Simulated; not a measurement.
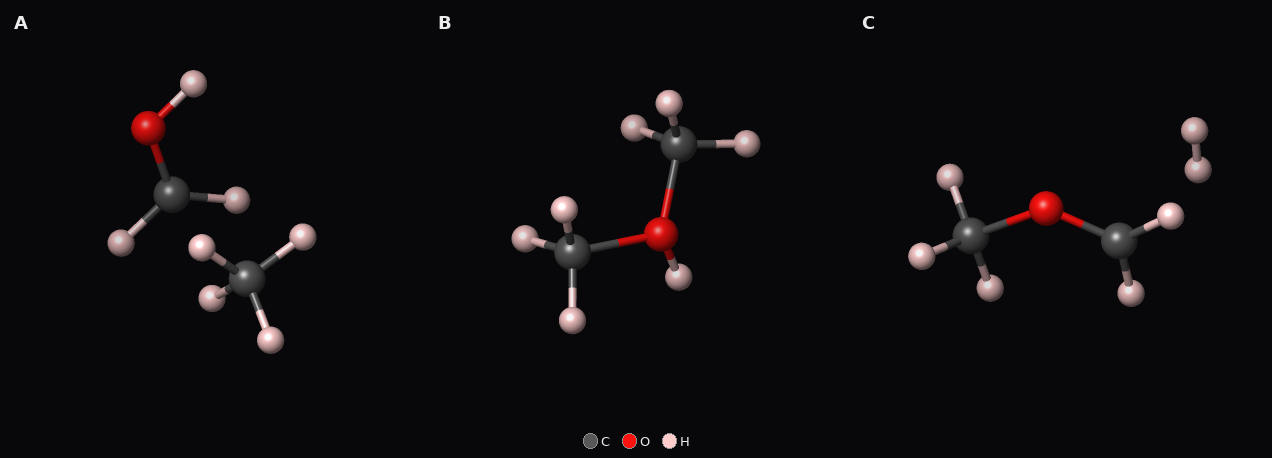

3 stationary structures of one formula. The species has charge +1 and is a spin singlet. Geometries: PBE0-D4/def2-TZVP. Electronic energies: PBE0-D4/def2-TZVP, without zero-point energy. No frequency run is at hand to confirm each as a minimum. Each is one conformer, not always the lowest.

Rank them by energy, lowest first.

B is lowest; A lies 0.820 eV above it, C lies 1.525 eV above it.

Cost: 3 timed runs behind this (inputs of 10 atoms) took 15 to 44 s of wall time each, on 2 threads of Arm Neoverse V2. The hosts were shared, and the program was a development build.
